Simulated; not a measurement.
Molecular dynamics of CH8GeOSi (part 2 of 2)

Continued. System: CH8GeOSi, SMILES CO[SiH2][GeH3]. Method: RKS BLYP/6-31G*. The geometry comes from this level: PBE0-D4/def2-TZVP.

Geometry of the input (Å):
```
C  0.8479  1.7958  -0.2111
O  1.1534  0.7291  0.6561
Si 0.0379  -0.3856  1.1265
Ge -0.8233  -1.6450  -0.7109
H  1.7412  2.4126  -0.3204
H  0.5513  1.4364  -1.2035
H  0.0401  2.4206  0.1877
H  0.7328  -1.2789  2.0848
H  -1.1087  0.2822  1.8111
H  -1.5500  -0.7456  -1.7280
H  -1.8392  -2.6827  -0.2003
H  0.2936  -2.3941  -1.4579
```

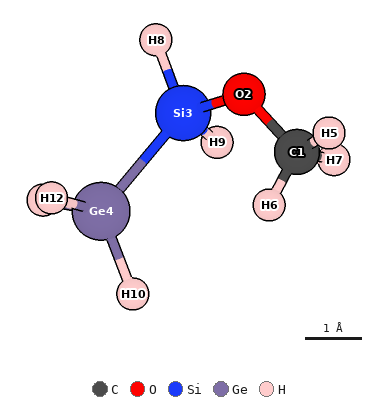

**Figure 1.** The geometry at step 25 of the log (ball-and-stick view, seen at a tilt; atoms are numbered from 1 in the order of the input).

```
Total energy: -67602.14642438 eV, -2484.3330587155 hartree
Atom 0 at     0.806722     1.843014    -0.187817 Å, force     1.612421    -1.800317    -0.442290 eV/Å
Atom 1 at     1.269846     0.689047     0.704006 Å, force    -1.027644     1.463269    -0.767998 eV/Å
Atom 2 at     0.006103    -0.368949     1.096877 Å, force     0.112765     0.710854     0.073875 eV/Å
Atom 3 at    -0.819684    -1.649872    -0.712274 Å, force    -0.474199    -0.985225    -0.642921 eV/Å
Atom 4 at     1.731878     2.309344    -0.554897 Å, force     0.066960     0.074136     0.181815 eV/Å
Atom 5 at     0.285602     1.467420    -1.088372 Å, force    -0.089945    -0.171859     0.139714 eV/Å
Atom 6 at     0.190658     2.581565     0.282617 Å, force    -0.584565     0.452609     0.946447 eV/Å
Atom 7 at     0.490311    -1.236691     2.226992 Å, force    -0.091015     0.110778    -0.163118 eV/Å
Atom 8 at    -1.234257     0.436432     1.444481 Å, force     0.193186    -0.170973     0.308762 eV/Å
Atom 9 at    -1.997483    -1.027534    -1.584573 Å, force     0.391314    -0.000135     0.298740 eV/Å
Atom 10 at    -1.536902    -2.828993     0.093616 Å, force     0.186613     0.144622    -0.368015 eV/Å
Atom 11 at     0.201171    -2.286256    -1.762476 Å, force    -0.295892     0.172240     0.434987 eV/Å
Dipole moment:    -0.072416     0.289389    -0.067228 e Å
```

Trajectory as extended XYZ (Å, eV, eV/Å), 9 of the 51 frames kept, from step=0 to step=50
```
12
Properties=species:S:1:pos:R:3:forces:R:3 step=0 time_fs=0.0 energy=-67602.41759 temperature=500.0
C     0.8479    1.7958   -0.2111   -0.0834   0.3611  -0.2886
O     1.1534    0.7291    0.6561    0.9171   0.0135   0.3032
Si    0.0379   -0.3856    1.1265   -0.4802  -0.4790   0.2642
Ge   -0.8233   -1.6450   -0.7109    0.0087   0.0037   0.0862
H     1.7412    2.4126   -0.3204    0.2951   0.2293  -0.0514
H     0.5513    1.4364   -1.2035   -0.0918  -0.0667  -0.3522
H     0.0401    2.4206    0.1877   -0.2735   0.2537   0.0977
H     0.7328   -1.2789    2.0848    0.0907  -0.1170   0.1413
H    -1.1087    0.2822    1.8111   -0.1997   0.0639   0.1482
H    -1.5500   -0.7456   -1.7280   -0.1578   0.1432  -0.2298
H    -1.8392   -2.6827   -0.2003   -0.2216  -0.2351   0.0609
H     0.2936   -2.3941   -1.4579    0.1965  -0.1706  -0.1798
12
Properties=species:S:1:pos:R:3:forces:R:3 step=6 time_fs=3.0 energy=-67602.21707 temperature=345.9
C     0.8569    1.7775   -0.1964   -0.5843   1.4160  -1.5558
O     1.1649    0.7396    0.6516    1.0298  -1.1367   0.8641
Si    0.0361   -0.3926    1.1156   -1.2490   0.3501   1.1599
Ge   -0.8224   -1.6413   -0.7113   -0.5748  -0.6473   0.8950
H     1.7016    2.4577   -0.3854    0.3869  -0.2156   0.2313
H     0.4820    1.4808   -1.2038    0.1441  -0.3102   0.1034
H     0.0699    2.3841    0.2322   -0.6599   0.6636   0.2995
H     0.6743   -1.2287    2.1917    0.0307   0.0486  -0.2610
H    -1.2412    0.2870    1.8006    1.0023  -0.4002  -0.5135
H    -1.6084   -0.8025   -1.6961   -0.3540   0.3687  -0.4748
H    -1.7890   -2.7500   -0.1157    0.1521   0.3016  -0.1704
H     0.2657   -2.3946   -1.4201    0.6762  -0.4387  -0.5778
12
Properties=species:S:1:pos:R:3:forces:R:3 step=12 time_fs=6.0 energy=-67602.09958 temperature=255.3
C     0.8613    1.7698   -0.1920   -1.6778   2.8315  -1.3739
O     1.1818    0.7442    0.6516    0.8677  -1.6516   0.9986
Si    0.0308   -0.3987    1.1081   -1.0338   0.7224   1.3954
Ge   -0.8221   -1.6384   -0.7108   -0.4600  -1.1385   0.3789
H     1.6923    2.4841   -0.4308    0.0426  -0.6839   0.4512
H     0.4246    1.4996   -1.1966    0.3097  -0.3787   0.4144
H     0.0549    2.3957    0.2950    0.3874  -0.0191  -0.3780
H     0.6189   -1.1753    2.2769    0.0146   0.0844  -0.5735
H    -1.2947    0.2611    1.7502    1.1579  -0.3223  -0.5522
H    -1.6933   -0.8319   -1.7003   -0.0281   0.0603  -0.1031
H    -1.7280   -2.7937   -0.0452    0.2383   0.5425  -0.3173
H     0.2882   -2.4276   -1.4270    0.1816  -0.0469  -0.3404
12
Properties=species:S:1:pos:R:3:forces:R:3 step=19 time_fs=9.5 energy=-67602.17519 temperature=313.6
C     0.8518    1.7846   -0.1979   -1.4738   1.6011   0.1000
O     1.2070    0.7388    0.6581    0.2012  -1.2328   0.6248
Si    0.0209   -0.4030    1.1045    0.3481   0.8267   0.5546
Ge   -0.8223   -1.6367   -0.7098    0.1214  -1.2353  -0.6464
H     1.6926    2.4499   -0.4396    0.3467  -0.1971   0.1609
H     0.3872    1.4812   -1.1528    0.0857  -0.3298  -0.1716
H     0.0723    2.4120    0.3304    0.4214  -0.0260  -0.4884
H     0.5577   -1.1075    2.3179    0.1757  -0.2168  -0.3975
H    -1.2446    0.2025    1.6378   -0.0361   0.3622   0.0370
H    -1.7920   -0.8616   -1.7136    0.4310  -0.2792   0.3556
H    -1.6350   -2.7906    0.0048   -0.0818   0.2319  -0.2070
H     0.3291   -2.4675   -1.4688   -0.5395   0.4951   0.0781
12
Properties=species:S:1:pos:R:3:forces:R:3 step=25 time_fs=12.5 energy=-67602.09474 temperature=252.8
C     0.8328    1.8098   -0.2036    0.2245  -0.6696   0.2989
O     1.2301    0.7269    0.6675   -0.5370  -0.4779   0.2453
Si    0.0135   -0.4039    1.1033    1.7568   0.7074  -0.4642
Ge   -0.8224   -1.6368   -0.7096    0.5320  -0.9445  -0.9717
H     1.7210    2.3981   -0.4310    0.3024   0.1539  -0.1917
H     0.3656    1.4362   -1.1250    0.0181   0.0027  -0.3360
H     0.1202    2.4281    0.3209   -0.5859   0.6914   0.2280
H     0.5208   -1.0683    2.3166    0.3101  -0.5279   0.0304
H    -1.2021    0.1838    1.5426   -1.4110   1.0449   0.6189
H    -1.8411   -0.9094   -1.6963    0.4314  -0.2150   0.3453
H    -1.5618   -2.7662    0.0289   -0.4557  -0.2940   0.0655
H     0.3206   -2.4606   -1.5013   -0.5858   0.5287   0.1312
12
Properties=species:S:1:pos:R:3:forces:R:3 step=31 time_fs=15.5 energy=-67602.15011 temperature=295.6
C     0.8150    1.8314   -0.2072    1.1869  -1.3138   0.3014
O     1.2503    0.7124    0.6783   -1.1267   0.2891  -0.0706
Si    0.0108   -0.4025    1.1010    0.8084   1.2962  -0.2257
Ge   -0.8220   -1.6381   -0.7105    0.4592  -0.8486  -0.3561
H     1.7687    2.3554   -0.4361   -0.5325   0.0017  -0.2087
H     0.3472    1.3929   -1.1210    0.1561   0.5021   0.1424
H     0.1287    2.4942    0.3235   -0.2730   0.2235   0.0485
H     0.5087   -1.0721    2.3150    0.1978  -0.5012   0.0789
H    -1.2604    0.2446    1.4933   -0.3327   0.4631   0.3395
H    -1.8561   -0.9738   -1.6518    0.0102   0.1355  -0.0178
H    -1.5251   -2.7641    0.0570   -0.4738  -0.4028   0.1169
H     0.2655   -2.4110   -1.5248   -0.0798   0.1553  -0.1488
12
Properties=species:S:1:pos:R:3:forces:R:3 step=38 time_fs=19.0 energy=-67602.00734 temperature=187.2
C     0.8039    1.8454   -0.2078    0.8393  -0.9216   1.0883
O     1.2662    0.6975    0.6903   -1.4281   0.9149  -0.3504
Si    0.0105   -0.3957    1.0977   -0.4580   1.6707   0.5217
Ge   -0.8208   -1.6409   -0.7119   -0.1725  -1.0795   0.8061
H     1.7734    2.3098   -0.4642   -0.4181   0.2355  -0.1639
H     0.3390    1.3927   -1.1052   -0.0796   0.4226   0.0516
H     0.1187    2.5843    0.3253    0.6034  -0.8676  -0.4676
H     0.5132   -1.1265    2.3160   -0.1035  -0.1106  -0.3339
H    -1.3553    0.3595    1.4711    1.1469  -0.4552   0.0065
H    -1.8763   -1.0322   -1.6040   -0.4771   0.4767  -0.3625
H    -1.5286   -2.7986    0.0978   -0.0608   0.0691  -0.2318
H     0.1981   -2.3402   -1.5723    0.6080  -0.3550  -0.5641
12
Properties=species:S:1:pos:R:3:forces:R:3 step=44 time_fs=22.0 energy=-67602.03431 temperature=208.7
C     0.8014    1.8496   -0.2005    1.0194  -1.4918   0.8625
O     1.2716    0.6899    0.6986   -1.3619   1.2601  -0.5531
Si    0.0091   -0.3845    1.0964   -0.5599   1.4117   0.6222
Ge   -0.8200   -1.6447   -0.7123   -0.4852  -1.2157   0.4285
H     1.7415    2.2914   -0.5041    0.3676   0.4837  -0.1559
H     0.3254    1.4304   -1.0876   -0.3549  -0.0427  -0.2882
H     0.1541    2.5952    0.2930    0.0298  -0.3216   0.2472
H     0.5099   -1.1863    2.2896   -0.2063   0.1327  -0.4521
H    -1.3432    0.4233    1.4557    1.2067  -0.6417   0.0295
H    -1.9308   -1.0425   -1.5913   -0.1568   0.3031  -0.0768
H    -1.5402   -2.8256    0.1137    0.1953   0.3073  -0.4426
H     0.1875   -2.3059   -1.6588    0.3062  -0.1852  -0.2212
12
Properties=species:S:1:pos:R:3:forces:R:3 step=50 time_fs=25.0 energy=-67602.14605 temperature=296.4
C     0.8067    1.8430   -0.1878    1.6124  -1.8003  -0.4423
O     1.2698    0.6890    0.7040   -1.0276   1.4633  -0.7680
Si    0.0061   -0.3689    1.0969    0.1128   0.7109   0.0739
Ge   -0.8197   -1.6499   -0.7123   -0.4742  -0.9852  -0.6429
H     1.7319    2.3093   -0.5549    0.0670   0.0741   0.1818
H     0.2856    1.4674   -1.0884   -0.0899  -0.1719   0.1397
H     0.1907    2.5816    0.2826   -0.5846   0.4526   0.9464
H     0.4903   -1.2367    2.2270   -0.0910   0.1108  -0.1631
H    -1.2343    0.4364    1.4445    0.1932  -0.1710   0.3088
H    -1.9975   -1.0275   -1.5846    0.3913  -0.0001   0.2987
H    -1.5369   -2.8290    0.0936    0.1866   0.1446  -0.3680
H     0.2012   -2.2863   -1.7625   -0.2959   0.1722   0.4350
```

Key numbers

- outcome: finished
- mean temperature over the second half: 242 K
- trajectory: 50 steps, 25 fs
- ensemble: nvt_nose_hoover
- temperature in the input: 500 K
- time step: 0.5 fs
- potential energy (last step): −67602.1464 eV
- SCF solution under orbital rotations (last step): stable
- largest force (length of the vector) (last step): 2.457 eV/Å
- dipole moment (last step): 1.47 D
- wall time: 63 s (CPU time 4 min)
- peak memory: 0.15 GiB

Notes

So short a trajectory is not equilibrated. The mean temperature stays far from the 500 K of the thermostat over the second half: the run isn't equilibrated.

Hardware used: 4 threads of Arm Neoverse V1. The host was shared with other jobs. The program was a development build.
